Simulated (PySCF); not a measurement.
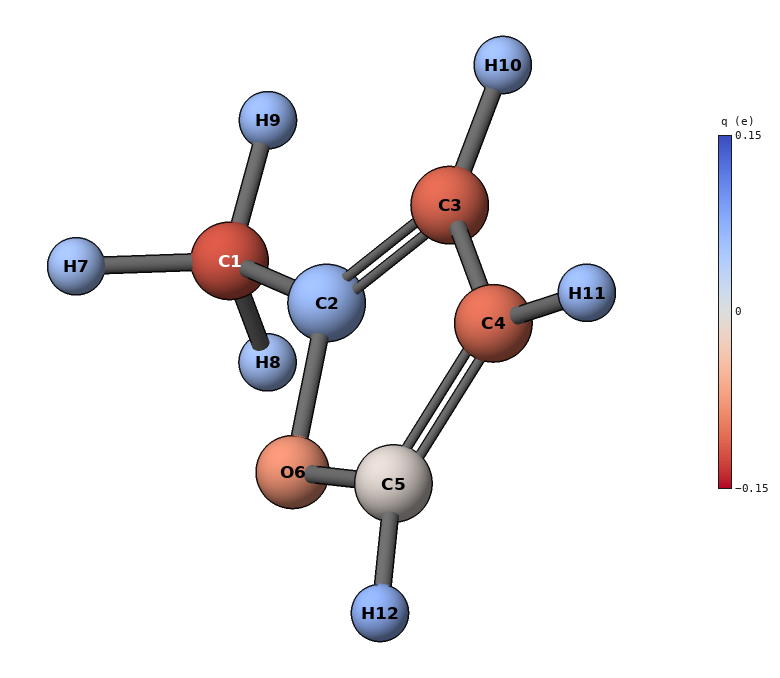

Atoms are coloured by their Hirshfeld charges. The geometry was computed by an optimisation with PBE0-D3(BJ)/def2-SVP. No frequency run is at hand to confirm it as a minimum. Method: PBE0/pcSseg-1 in chloroform (IEF-PCM) (PySCF 2.14.0).

Which atom carries the highest charge (most positive or least negative)?

Answer. H12 (0.07 e).

And the lowest?

Answer. C1 (−0.12 e).

List the Hirshfeld charges.

```tsv
atom	value (e)
C1	−0.12
C2	0.06
C3	−0.11
C4	−0.10
C5	−0.01
O6	−0.08
H7	0.05
H8	0.05
H9	0.06
H10	0.06
H11	0.06
H12	0.07
```

Run time: the PBE0/pcSseg-1 NMR shielding run behind this (12 atoms in its input) took 18 s on one thread (processor not recorded).
